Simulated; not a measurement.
**C₆H₃FN₂: density, localisation and related maps**

The calculation's input:

```
crystal:
  periodic: [false, false, false]
  atoms:
    - {symbol: C, position_ang: [-2.382679, 0.619366, 0.416542]}
    - {symbol: C, position_ang: [-1.245595, -0.241801, 0.301796]}
    - {symbol: C, position_ang: [-0.371976, -0.172954, -0.804938]}
    - {symbol: C, position_ang: [0.950692, -1.850899, 0.006076]}
    - {symbol: C, position_ang: [0.163905, -2.017602, 1.148924]}
    - {symbol: C, position_ang: [-0.947935, -1.195868, 1.288460]}
    - {symbol: F, position_ang: [-1.732756, -1.306869, 2.351450]}
    - {symbol: N, position_ang: [-3.299277, 1.327214, 0.492302]}
    - {symbol: N, position_ang: [0.693140, -0.952490, -0.949954]}
    - {symbol: H, position_ang: [-0.573880, 0.559301, -1.594082]}
    - {symbol: H, position_ang: [1.835341, -2.481082, -0.138580]}
    - {symbol: H, position_ang: [0.398537, -2.759932, 1.913219]}
basis:
  gaussian: {orbitals: def2-SVPD}
hamiltonian: {xc: {name: PBE0}}
output: {forces: true, orbitals: {seedname: orbitals}}
```

Run with:

```sh
dft run input.yaml --threads 4 --pin off --max-ram 7830MiB --events-out events.jsonl --progress --plain --runs-dir runs
```

Geometry: B3LYP/def2-SVP.

Method: isolated molecule in a Gaussian basis; Kohn-Sham density functional theory, functional PBE0.

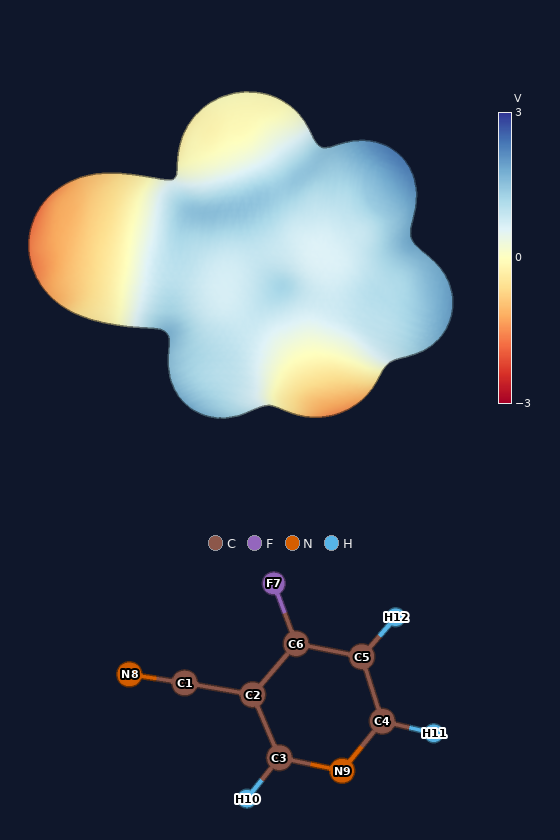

Figure 1. The molecular electrostatic potential painted on the density surface at 0.004 e/bohr³, seen at a tilt; red is negative and blue positive. The bare structure is drawn below in the same view.

> Where is the surface potential most negative and most positive?

The most negative region (about −1.8 V) lies over N8, the most positive (about +2.2 V) over H12. N8 is a likely acceptor of a hydrogen bond.

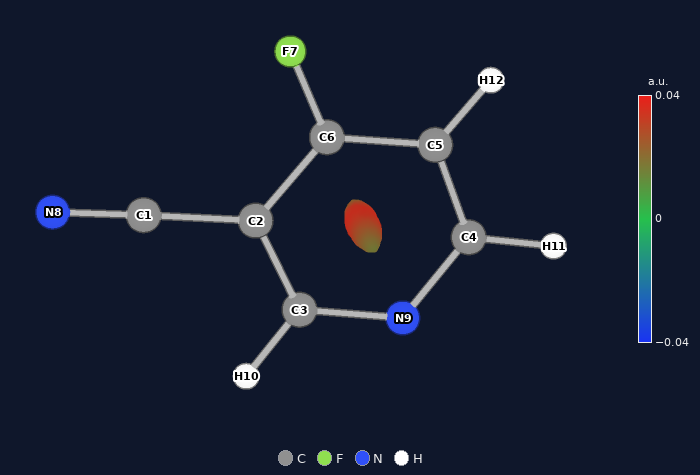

Figure 2. Non-covalent interaction (NCI) plot: the surface where the reduced density gradient is 0.6, for densities under 0.05 a.u., coloured by sign(λ₂)ρ; seen at a tilt.

> Identify the weak interactions.

Inside the ring or cage of C2, C3, C4, C5, C6 and N9: steric crowding (red).

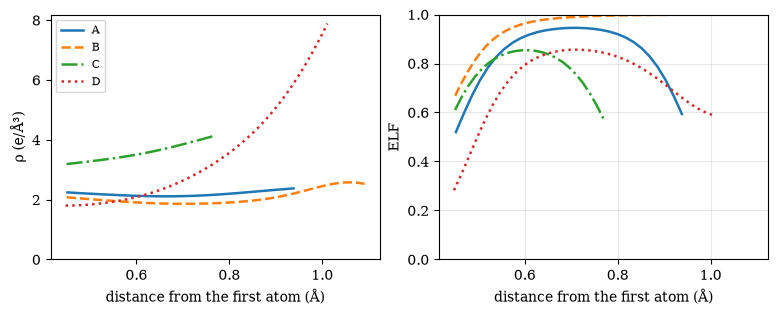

Figure 3. Electron density and electron localisation function along straight lines between neighbouring atoms. The curves leave out the atomic cores.

> Which curve belongs to which contact (C–C, C–F, C–H and C–N)? The first atom named is at distance zero.

Curve A: C–C (1.39 Å): ρ at the midpoint is about 2.1 e/Å³; the ELF peaks at about 0.95 between the atoms (localised, covalent bonding). Curve B: C–H (1.09 Å): ρ is about 2 e/Å³ halfway; the ELF climbs to about 1 towards the hydrogen, as it does in any bond to H (a covalent bond by its length). Curve C: C–N (1.16 Å): the density is about 3.5 e/Å³ at the midpoint; the ELF peaks at about 0.85 between the atoms; a multiple bond. Curve D: C–F (1.33 Å): the density is about 2.4 e/Å³ at the midpoint; the ELF peaks at about 0.85 between the atoms (a polar covalent bond).

The run behind this (12 atoms in its input) took 4.8 s (wall time) on 4 threads of Arm Neoverse V2. The host was shared, so the time is rough. The program was a development build.
